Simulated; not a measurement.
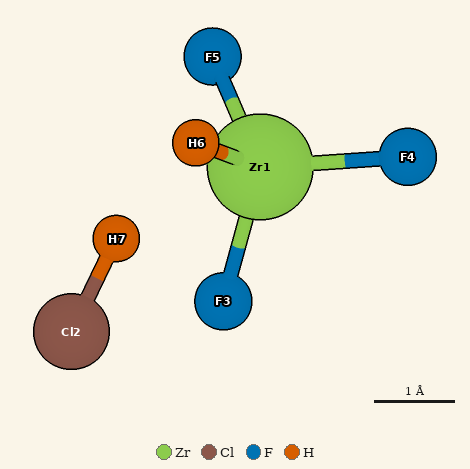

The input geometry (ball-and-stick view, seen at a tilt; atoms are numbered from 1 in the order of the input). Sticks mark near contacts.

**Molecular dynamics of ZrH2ClF3 (part 1 of 5)**

- system: ZrH2ClF3
- method: RKS PBE0-D4/def2-SVP

It belongs to a series of runs on one base structure; here: dynamics from the highest image of the converged band. Figures and captions count atoms from 1; the log counts them from 0 in places.

**Input**
```yaml
crystal:
  periodic: [false, false, false]
  atoms:
    - { symbol: Zr, position_ang: [-0.453414, -0.007834, -0.540099] }
    - { symbol: Cl, position_ang: [-0.174648, 0.035106, 3.423949] }
    - { symbol: F, position_ang: [1.331586, -0.027937, 0.070293] }
    - { symbol: F, position_ang: [-0.824139, 1.561555, -1.520046] }
    - { symbol: F, position_ang: [-0.844818, -1.551779, -1.552071] }
    - { symbol: H, position_ang: [-1.657876, -0.014974, 0.877675] }
    - { symbol: H, position_ang: [-1.108691, 0.005862, 2.520701] }
basis:
  gaussian: { orbitals: def2-SVP }
hamiltonian:
  xc: pbe0
  dispersion: d4
md:
  timestep: 0.5
  n_steps: 173
  ensemble: nve
  temperature: 300.0
  initial_velocities: maxwell_boltzmann
  seed: 10409
```

Hardware: 2 threads of AMD EPYC (Zen 3), 32 GiB of memory available, shared host.

Command:
```bash
dft run input.yaml --threads 2 --pin off --max-ram 3072MiB --backend cpu --events-out ev --progress --plain --runs-dir out
```

**Log**
```
Engine: dft, x86_64-unknown-linux-gnu
Functional definition: PBE0
  parameter a = 0.25
  parameter kappa = 0.804
  parameter beta = 0.06672455060314922
  exchange = (1 - a)*pbe_x(kappa = kappa, mu = beta*pi^2/3) + a*exact_x
  correlation = pbe_c(beta = beta)
1054 factors; integrals over basis functions are off by at most 2.4e-4 eV
mean field evaluation 1: about -21964.6094 eV, gradient 5.7e1 eV
mean field evaluation 2: about -21936.6882 eV, gradient 1.4e2 eV
mean field evaluation 4: about -21970.1332 eV, gradient 2.3e0 eV
mean field evaluation 8: about -21970.1821 eV, gradient 2.2e-1 eV
mean field evaluation 16: about -21970.1822 eV, gradient 7.1e-5 eV
mean field -21970.18215151 eV, -807.3893021437 hartree, gradient 7.1e-5 eV, S^2 0.000000; 0 other end points of the search recorded, 0 dependent functions left out
the calculation of the forces begins
reference -21970.18221055 eV, -807.3893043134 hartree; 29, 29 occupied and 72, 72 virtual orbitals, 1054 factors
md step     0: t =     0.00 fs  T =   300.0 K  F+E_penalty+E_count = -21970.29208293 eV  E_kin = 0.193890 eV  conserved = -21970.09819294 eV  (27 SCF iters)
these checks for a lower state are left out or cut short: starts, cluster_reference, orbital_swaps, neighbouring_geometries, increment
1054 factors; integrals over basis functions are off by at most 2.4e-4 eV
mean field -21970.18032842 eV, -807.3892351464 hartree, gradient 8.2e-6 eV, S^2 0.000000; 0 other end points of the search recorded, 0 dependent functions left out
the calculation of the forces begins
reference -21970.18038746 eV, -807.3892373160 hartree; 29, 29 occupied and 72, 72 virtual orbitals, 1054 factors
md step     1: t =     0.50 fs  T =   297.0 K  F+E_penalty+E_count = -21970.29011580 eV  E_kin = 0.191948 eV  conserved = -21970.09816735 eV  (32 SCF iters, 3 dispersion substeps)
[... from here on the SCF iterations and repeated set-up lines of each step are left out, up to the last step ...]
md step     2: t =     1.00 fs  T =   288.5 K  F+E_penalty+E_count = -21970.28458039 eV  E_kin = 0.186469 eV  conserved = -21970.09811144 eV  (32 SCF iters, 3 dispersion substeps)
md step     3: t =     1.50 fs  T =   275.9 K  F+E_penalty+E_count = -21970.27633458 eV  E_kin = 0.178295 eV  conserved = -21970.09803963 eV  (32 SCF iters, 3 dispersion substeps)
md step     4: t =     2.00 fs  T =   260.8 K  F+E_penalty+E_count = -21970.26650246 eV  E_kin = 0.168537 eV  conserved = -21970.09796529 eV  (32 SCF iters, 3 dispersion substeps)
md step     5: t =     2.50 fs  T =   245.0 K  F+E_penalty+E_count = -21970.25625922 eV  E_kin = 0.158360 eV  conserved = -21970.09789941 eV  (32 SCF iters, 3 dispersion substeps)
md step     6: t =     3.00 fs  T =   230.2 K  F+E_penalty+E_count = -21970.24665316 eV  E_kin = 0.148804 eV  conserved = -21970.09784920 eV  (32 SCF iters, 3 dispersion substeps)
md step     7: t =     3.50 fs  T =   217.6 K  F+E_penalty+E_count = -21970.23848422 eV  E_kin = 0.140665 eV  conserved = -21970.09781884 eV  (32 SCF iters, 3 dispersion substeps)
md step     8: t =     4.00 fs  T =   208.0 K  F+E_penalty+E_count = -21970.23223754 eV  E_kin = 0.134428 eV  conserved = -21970.09780911 eV  (25 SCF iters, 3 dispersion substeps)
md step     9: t =     4.50 fs  T =   201.5 K  F+E_penalty+E_count = -21970.22806872 eV  E_kin = 0.130251 eV  conserved = -21970.09781783 eV  (26 SCF iters, 3 dispersion substeps)
md step    10: t =     5.00 fs  T =   198.0 K  F+E_penalty+E_count = -21970.22583432 eV  E_kin = 0.127993 eV  conserved = -21970.09784090 eV  (25 SCF iters, 3 dispersion substeps)
md step    11: t =     5.50 fs  T =   196.9 K  F+E_penalty+E_count = -21970.22516031 eV  E_kin = 0.127288 eV  conserved = -21970.09787204 eV  (25 SCF iters, 3 dispersion substeps)
md step    12: t =     6.00 fs  T =   197.5 K  F+E_penalty+E_count = -21970.22554488 eV  E_kin = 0.127641 eV  conserved = -21970.09790348 eV  (25 SCF iters, 3 dispersion substeps)
md step    13: t =     6.50 fs  T =   198.9 K  F+E_penalty+E_count = -21970.22648315 eV  E_kin = 0.128556 eV  conserved = -21970.09792729 eV  (32 SCF iters, 3 dispersion substeps)
md step    14: t =     7.00 fs  T =   200.6 K  F+E_penalty+E_count = -21970.22759192 eV  E_kin = 0.129654 eV  conserved = -21970.09793752 eV  (32 SCF iters, 3 dispersion substeps)
md step    15: t =     7.50 fs  T =   202.3 K  F+E_penalty+E_count = -21970.22870084 eV  E_kin = 0.130768 eV  conserved = -21970.09793274 eV  (32 SCF iters, 3 dispersion substeps)
md step    16: t =     8.00 fs  T =   204.2 K  F+E_penalty+E_count = -21970.22987216 eV  E_kin = 0.131954 eV  conserved = -21970.09791779 eV  (32 SCF iters, 3 dispersion substeps)
md step    17: t =     8.50 fs  T =   206.4 K  F+E_penalty+E_count = -21970.23132366 eV  E_kin = 0.133420 eV  conserved = -21970.09790339 eV  (32 SCF iters, 3 dispersion substeps)
md step    18: t =     9.00 fs  T =   209.4 K  F+E_penalty+E_count = -21970.23326339 eV  E_kin = 0.135361 eV  conserved = -21970.09790274 eV  (40 SCF iters, 3 dispersion substeps)
md step    19: t =     9.50 fs  T =   213.2 K  F+E_penalty+E_count = -21970.23568999 eV  E_kin = 0.137764 eV  conserved = -21970.09792578 eV  (32 SCF iters, 3 dispersion substeps)
md step    20: t =    10.00 fs  T =   217.0 K  F+E_penalty+E_count = -21970.23824471 eV  E_kin = 0.140271 eV  conserved = -21970.09797380 eV  (32 SCF iters, 3 dispersion substeps)
md step    21: t =    10.50 fs  T =   220.0 K  F+E_penalty+E_count = -21970.24019523 eV  E_kin = 0.142158 eV  conserved = -21970.09803742 eV  (31 SCF iters, 3 dispersion substeps)
md step    22: t =    11.00 fs  T =   220.5 K  F+E_penalty+E_count = -21970.24058179 eV  E_kin = 0.142482 eV  conserved = -21970.09809966 eV  (31 SCF iters, 3 dispersion substeps)
md step    23: t =    11.50 fs  T =   217.1 K  F+E_penalty+E_count = -21970.23848213 eV  E_kin = 0.140342 eV  conserved = -21970.09814056 eV  (32 SCF iters, 3 dispersion substeps)
md step    24: t =    12.00 fs  T =   209.1 K  F+E_penalty+E_count = -21970.23330818 eV  E_kin = 0.135163 eV  conserved = -21970.09814564 eV  (32 SCF iters, 3 dispersion substeps)
md step    25: t =    12.50 fs  T =   196.4 K  F+E_penalty+E_count = -21970.22502799 eV  E_kin = 0.126918 eV  conserved = -21970.09810977 eV  (32 SCF iters, 3 dispersion substeps)
md step    26: t =    13.00 fs  T =   179.8 K  F+E_penalty+E_count = -21970.21424704 eV  E_kin = 0.116209 eV  conserved = -21970.09803781 eV  (32 SCF iters, 3 dispersion substeps)
md step    27: t =    13.50 fs  T =   161.2 K  F+E_penalty+E_count = -21970.20213239 eV  E_kin = 0.104189 eV  conserved = -21970.09794290 eV  (32 SCF iters, 3 dispersion substeps)
md step    28: t =    14.00 fs  T =   142.9 K  F+E_penalty+E_count = -21970.19020610 eV  E_kin = 0.092363 eV  conserved = -21970.09784308 eV  (32 SCF iters, 3 dispersion substeps)
md step    29: t =    14.50 fs  T =   127.3 K  F+E_penalty+E_count = -21970.18006129 eV  E_kin = 0.082304 eV  conserved = -21970.09775734 eV  (26 SCF iters, 3 dispersion substeps)
md step    30: t =    15.00 fs  T =   116.6 K  F+E_penalty+E_count = -21970.17306281 eV  E_kin = 0.075361 eV  conserved = -21970.09770191 eV  (25 SCF iters, 3 dispersion substeps)
md step    31: t =    15.50 fs  T =   112.0 K  F+E_penalty+E_count = -21970.17009137 eV  E_kin = 0.072404 eV  conserved = -21970.09768728 eV  (25 SCF iters, 3 dispersion substeps)
md step    32: t =    16.00 fs  T =   114.0 K  F+E_penalty+E_count = -21970.17137839 eV  E_kin = 0.073662 eV  conserved = -21970.09771625 eV  (24 SCF iters, 3 dispersion substeps)
md step    33: t =    16.50 fs  T =   121.7 K  F+E_penalty+E_count = -21970.17646249 eV  E_kin = 0.078679 eV  conserved = -21970.09778332 eV  (25 SCF iters, 3 dispersion substeps)
md step    34: t =    17.00 fs  T =   133.7 K  F+E_penalty+E_count = -21970.18427695 eV  E_kin = 0.086401 eV  conserved = -21970.09787556 eV  (32 SCF iters, 3 dispersion substeps)
md step    35: t =    17.50 fs  T =   147.6 K  F+E_penalty+E_count = -21970.19335424 eV  E_kin = 0.095379 eV  conserved = -21970.09797489 eV  (32 SCF iters, 3 dispersion substeps)
md step    36: t =    18.00 fs  T =   161.0 K  F+E_penalty+E_count = -21970.20211091 eV  E_kin = 0.104049 eV  conserved = -21970.09806161 eV  (32 SCF iters, 3 dispersion substeps)
md step    37: t =    18.50 fs  T =   171.8 K  F+E_penalty+E_count = -21970.20915689 eV  E_kin = 0.111038 eV  conserved = -21970.09811872 eV  (33 SCF iters, 3 dispersion substeps)
md step    38: t =    19.00 fs  T =   178.6 K  F+E_penalty+E_count = -21970.21356173 eV  E_kin = 0.115426 eV  conserved = -21970.09813622 eV  (32 SCF iters, 3 dispersion substeps)
md step    39: t =    19.50 fs  T =   180.9 K  F+E_penalty+E_count = -21970.21501024 eV  E_kin = 0.116896 eV  conserved = -21970.09811429 eV  (32 SCF iters, 3 dispersion substeps)
md step    40: t =    20.00 fs  T =   179.1 K  F+E_penalty+E_count = -21970.21379965 eV  E_kin = 0.115736 eV  conserved = -21970.09806362 eV  (32 SCF iters, 3 dispersion substeps)
md step    41: t =    20.50 fs  T =   174.3 K  F+E_penalty+E_count = -21970.21067262 eV  E_kin = 0.112670 eV  conserved = -21970.09800299 eV  (32 SCF iters, 3 dispersion substeps)
md step    42: t =    21.00 fs  T =   168.0 K  F+E_penalty+E_count = -21970.20653423 eV  E_kin = 0.108583 eV  conserved = -21970.09795128 eV  (33 SCF iters, 3 dispersion substeps)
md step    43: t =    21.50 fs  T =   161.3 K  F+E_penalty+E_count = -21970.20215746 eV  E_kin = 0.104235 eV  conserved = -21970.09792229 eV  (32 SCF iters, 3 dispersion substeps)
md step    44: t =    22.00 fs  T =   154.8 K  F+E_penalty+E_count = -21970.19797991 eV  E_kin = 0.100062 eV  conserved = -21970.09791785 eV  (33 SCF iters, 3 dispersion substeps)
md step    45: t =    22.50 fs  T =   148.8 K  F+E_penalty+E_count = -21970.19406909 eV  E_kin = 0.096139 eV  conserved = -21970.09792971 eV  (41 SCF iters, 3 dispersion substeps)
md step    46: t =    23.00 fs  T =   142.8 K  F+E_penalty+E_count = -21970.19024457 eV  E_kin = 0.092300 eV  conserved = -21970.09794415 eV  (32 SCF iters, 3 dispersion substeps)
md step    47: t =    23.50 fs  T =   136.7 K  F+E_penalty+E_count = -21970.18628585 eV  E_kin = 0.088337 eV  conserved = -21970.09794844 eV  (32 SCF iters, 3 dispersion substeps)
md step    48: t =    24.00 fs  T =   130.3 K  F+E_penalty+E_count = -21970.18212768 eV  E_kin = 0.084192 eV  conserved = -21970.09793562 eV  (33 SCF iters, 3 dispersion substeps)
md step    49: t =    24.50 fs  T =   123.9 K  F+E_penalty+E_count = -21970.17796942 eV  E_kin = 0.080063 eV  conserved = -21970.09790611 eV  (25 SCF iters, 3 dispersion substeps)
md step    50: t =    25.00 fs  T =   118.2 K  F+E_penalty+E_count = -21970.17427267 eV  E_kin = 0.076407 eV  conserved = -21970.09786605 eV  (26 SCF iters, 3 dispersion substeps)
md step    51: t =    25.50 fs  T =   114.3 K  F+E_penalty+E_count = -21970.17166706 eV  E_kin = 0.073842 eV  conserved = -21970.09782477 eV  (25 SCF iters, 3 dispersion substeps)
md step    52: t =    26.00 fs  T =   113.0 K  F+E_penalty+E_count = -21970.17080439 eV  E_kin = 0.073012 eV  conserved = -21970.09779205 eV  (27 SCF iters, 3 dispersion substeps)
md step    53: t =    26.50 fs  T =   115.2 K  F+E_penalty+E_count = -21970.17220295 eV  E_kin = 0.074427 eV  conserved = -21970.09777623 eV  (26 SCF iters, 3 dispersion substeps)
md step    54: t =    27.00 fs  T =   121.2 K  F+E_penalty+E_count = -21970.17611345 eV  E_kin = 0.078330 eV  conserved = -21970.09778313 eV  (26 SCF iters, 3 dispersion substeps)
md step    55: t =    27.50 fs  T =   130.9 K  F+E_penalty+E_count = -21970.18242568 eV  E_kin = 0.084610 eV  conserved = -21970.09781537 eV  (26 SCF iters, 3 dispersion substeps)
md step    56: t =    28.00 fs  T =   143.5 K  F+E_penalty+E_count = -21970.19062808 eV  E_kin = 0.092756 eV  conserved = -21970.09787184 eV  (34 SCF iters, 3 dispersion substeps)
md step    57: t =    28.50 fs  T =   157.6 K  F+E_penalty+E_count = -21970.19982918 eV  E_kin = 0.101882 eV  conserved = -21970.09794717 eV  (32 SCF iters, 3 dispersion substeps)
md step    58: t =    29.00 fs  T =   171.5 K  F+E_penalty+E_count = -21970.20884873 eV  E_kin = 0.110817 eV  conserved = -21970.09803136 eV  (32 SCF iters, 3 dispersion substeps)
md step    59: t =    29.50 fs  T =   183.0 K  F+E_penalty+E_count = -21970.21638160 eV  E_kin = 0.118271 eV  conserved = -21970.09811025 eV  (32 SCF iters, 3 dispersion substeps)
md step    60: t =    30.00 fs  T =   190.4 K  F+E_penalty+E_count = -21970.22122509 eV  E_kin = 0.123057 eV  conserved = -21970.09816781 eV  (32 SCF iters, 3 dispersion substeps)
md step    61: t =    30.50 fs  T =   192.4 K  F+E_penalty+E_count = -21970.22253487 eV  E_kin = 0.124346 eV  conserved = -21970.09818843 eV  (32 SCF iters, 3 dispersion substeps)
md step    62: t =    31.00 fs  T =   188.6 K  F+E_penalty+E_count = -21970.22005475 eV  E_kin = 0.121891 eV  conserved = -21970.09816378 eV  (32 SCF iters, 3 dispersion substeps)
md step    63: t =    31.50 fs  T =   179.7 K  F+E_penalty+E_count = -21970.21423636 eV  E_kin = 0.116139 eV  conserved = -21970.09809695 eV  (32 SCF iters, 3 dispersion substeps)
md step    64: t =    32.00 fs  T =   167.4 K  F+E_penalty+E_count = -21970.20618210 eV  E_kin = 0.108178 eV  conserved = -21970.09800365 eV  (32 SCF iters, 3 dispersion substeps)
md step    65: t =    32.50 fs  T =   153.9 K  F+E_penalty+E_count = -21970.19739423 eV  E_kin = 0.099486 eV  conserved = -21970.09790831 eV  (32 SCF iters, 3 dispersion substeps)
md step    66: t =    33.00 fs  T =   141.7 K  F+E_penalty+E_count = -21970.18939405 eV  E_kin = 0.091559 eV  conserved = -21970.09783534 eV  (32 SCF iters, 3 dispersion substeps)
md step    67: t =    33.50 fs  T =   132.4 K  F+E_penalty+E_count = -21970.18334554 eV  E_kin = 0.085546 eV  conserved = -21970.09779959 eV  (32 SCF iters, 3 dispersion substeps)
md step    68: t =    34.00 fs  T =   126.9 K  F+E_penalty+E_count = -21970.17982644 eV  E_kin = 0.082025 eV  conserved = -21970.09780147 eV  (25 SCF iters, 3 dispersion substeps)
md step    69: t =    34.50 fs  T =   125.3 K  F+E_penalty+E_count = -21970.17881993 eV  E_kin = 0.080991 eV  conserved = -21970.09782933 eV  (25 SCF iters, 3 dispersion substeps)
md step    70: t =    35.00 fs  T =   126.9 K  F+E_penalty+E_count = -21970.17989244 eV  E_kin = 0.082026 eV  conserved = -21970.09786682 eV  (25 SCF iters, 3 dispersion substeps)
md step    71: t =    35.50 fs  T =   130.8 K  F+E_penalty+E_count = -21970.18244695 eV  E_kin = 0.084546 eV  conserved = -21970.09790059 eV  (25 SCF iters, 3 dispersion substeps)
md step    72: t =    36.00 fs  T =   136.2 K  F+E_penalty+E_count = -21970.18593493 eV  E_kin = 0.088011 eV  conserved = -21970.09792421 eV  (26 SCF iters, 3 dispersion substeps)
md step    73: t =    36.50 fs  T =   142.4 K  F+E_penalty+E_count = -21970.18996330 eV  E_kin = 0.092025 eV  conserved = -21970.09793790 eV  (40 SCF iters, 3 dispersion substeps)
md step    74: t =    37.00 fs  T =   149.1 K  F+E_penalty+E_count = -21970.19429608 eV  E_kin = 0.096350 eV  conserved = -21970.09794586 eV  (33 SCF iters, 3 dispersion substeps)
md step    75: t =    37.50 fs  T =   156.0 K  F+E_penalty+E_count = -21970.19879018 eV  E_kin = 0.100837 eV  conserved = -21970.09795334 eV  (32 SCF iters, 3 dispersion substeps)
md step    76: t =    38.00 fs  T =   163.0 K  F+E_penalty+E_count = -21970.20331038 eV  E_kin = 0.105346 eV  conserved = -21970.09796473 eV  (32 SCF iters, 3 dispersion substeps)
md step    77: t =    38.50 fs  T =   169.7 K  F+E_penalty+E_count = -21970.20765603 eV  E_kin = 0.109673 eV  conserved = -21970.09798271 eV  (32 SCF iters, 3 dispersion substeps)
md step    78: t =    39.00 fs  T =   175.6 K  F+E_penalty+E_count = -21970.21151596 eV  E_kin = 0.113508 eV  conserved = -21970.09800789 eV  (32 SCF iters, 3 dispersion substeps)
md step    79: t =    39.50 fs  T =   180.1 K  F+E_penalty+E_count = -21970.21445963 eV  E_kin = 0.116421 eV  conserved = -21970.09803844 eV  (32 SCF iters, 3 dispersion substeps)
md step    80: t =    40.00 fs  T =   182.4 K  F+E_penalty+E_count = -21970.21596979 eV  E_kin = 0.117900 eV  conserved = -21970.09806956 eV  (32 SCF iters, 3 dispersion substeps)
md step    81: t =    40.50 fs  T =   181.7 K  F+E_penalty+E_count = -21970.21552265 eV  E_kin = 0.117429 eV  conserved = -21970.09809363 eV  (32 SCF iters, 3 dispersion substeps)
md step    82: t =    41.00 fs  T =   177.3 K  F+E_penalty+E_count = -21970.21271416 eV  E_kin = 0.114613 eV  conserved = -21970.09810165 eV  (32 SCF iters, 3 dispersion substeps)
md step    83: t =    41.50 fs  T =   169.2 K  F+E_penalty+E_count = -21970.20741473 eV  E_kin = 0.109331 eV  conserved = -21970.09808359 eV  (33 SCF iters, 3 dispersion substeps)
md step    84: t =    42.00 fs  T =   157.6 K  F+E_penalty+E_count = -21970.19991956 eV  E_kin = 0.101886 eV  conserved = -21970.09803389 eV  (33 SCF iters, 3 dispersion substeps)
md step    85: t =    42.50 fs  T =   144.0 K  F+E_penalty+E_count = -21970.19102842 eV  E_kin = 0.093073 eV  conserved = -21970.09795528 eV  (34 SCF iters, 3 dispersion substeps)
md step    86: t =    43.00 fs  T =   130.2 K  F+E_penalty+E_count = -21970.18199286 eV  E_kin = 0.084131 eV  conserved = -21970.09786140 eV  (25 SCF iters, 3 dispersion substeps)
md step    87: t =    43.50 fs  T =   118.4 K  F+E_penalty+E_count = -21970.17429586 eV  E_kin = 0.076521 eV  conserved = -21970.09777477 eV  (26 SCF iters, 3 dispersion substeps)
md step    88: t =    44.00 fs  T =   110.8 K  F+E_penalty+E_count = -21970.16929848 eV  E_kin = 0.071579 eV  conserved = -21970.09771961 eV  (25 SCF iters, 3 dispersion substeps)
md step    89: t =    44.50 fs  T =   108.5 K  F+E_penalty+E_count = -21970.16786500 eV  E_kin = 0.070153 eV  conserved = -21970.09771201 eV  (24 SCF iters, 3 dispersion substeps)
md step    90: t =    45.00 fs  T =   112.0 K  F+E_penalty+E_count = -21970.17011638 eV  E_kin = 0.072364 eV  conserved = -21970.09775256 eV  (24 SCF iters, 3 dispersion substeps)
md step    91: t =    45.50 fs  T =   120.1 K  F+E_penalty+E_count = -21970.17542079 eV  E_kin = 0.077595 eV  conserved = -21970.09782623 eV  (25 SCF iters, 3 dispersion substeps)
md step    92: t =    46.00 fs  T =   131.1 K  F+E_penalty+E_count = -21970.18262384 eV  E_kin = 0.084714 eV  conserved = -21970.09790939 eV  (26 SCF iters, 3 dispersion substeps)
md step    93: t =    46.50 fs  T =   143.0 K  F+E_penalty+E_count = -21970.19041302 eV  E_kin = 0.092433 eV  conserved = -21970.09797981 eV  (33 SCF iters, 3 dispersion substeps)
md step    94: t =    47.00 fs  T =   154.2 K  F+E_penalty+E_count = -21970.19766542 eV  E_kin = 0.099641 eV  conserved = -21970.09802421 eV  (34 SCF iters, 3 dispersion substeps)
md step    95: t =    47.50 fs  T =   163.4 K  F+E_penalty+E_count = -21970.20366189 eV  E_kin = 0.105621 eV  conserved = -21970.09804049 eV  (34 SCF iters, 3 dispersion substeps)
md step    96: t =    48.00 fs  T =   170.3 K  F+E_penalty+E_count = -21970.20812937 eV  E_kin = 0.110094 eV  conserved = -21970.09803529 eV  (33 SCF iters, 3 dispersion substeps)
md step    97: t =    48.50 fs  T =   175.0 K  F+E_penalty+E_count = -21970.21114442 eV  E_kin = 0.113125 eV  conserved = -21970.09801941 eV  (32 SCF iters, 3 dispersion substeps)
md step    98: t =    49.00 fs  T =   177.9 K  F+E_penalty+E_count = -21970.21296683 eV  E_kin = 0.114963 eV  conserved = -21970.09800391 eV  (32 SCF iters, 3 dispersion substeps)
```

Run time: the PBE0-D4/def2-SVP dynamics run behind this (7 atoms in its input) took 7.4 min (wall time) on 2 threads of AMD EPYC 7R43 (Zen 3). The machine was shared, and the program was a development build.
